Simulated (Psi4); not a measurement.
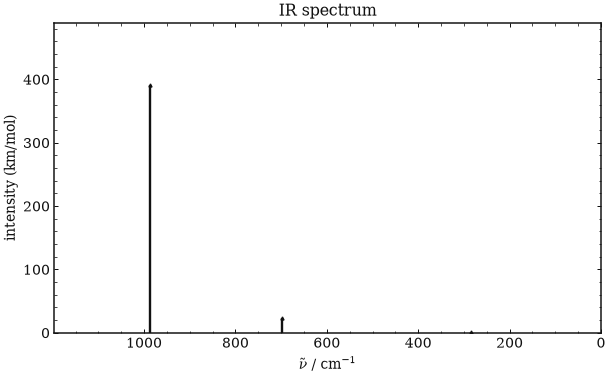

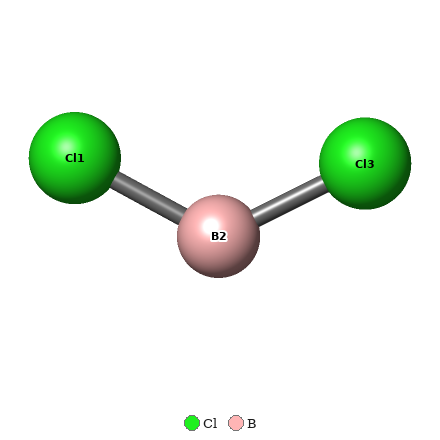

Infrared spectrum of BCl₂, SMILES Cl[B]Cl, doublet. Unscaled harmonic wavenumbers and double-harmonic intensities, ωB97X-D/def2-TZVP (dispersion in the functional's name), Psi4 1.11, at a geometry relaxed at this level, isolated molecule.

Question: List the modes.

Answer:
| cm⁻¹ | km/mol |
| --- | --- |
| 283.5 | 0.8 |
| 698.6 | 23.6 |
| 988.0 | 391.1 |

Cost: the Psi4 run behind this (3 atoms in its input) took 3 min of wall time on one thread of AMD EPYC 7R43 (Zen 3). Command: `psi4 -i input.in -o input.out -n 1`. The host was shared with other jobs.
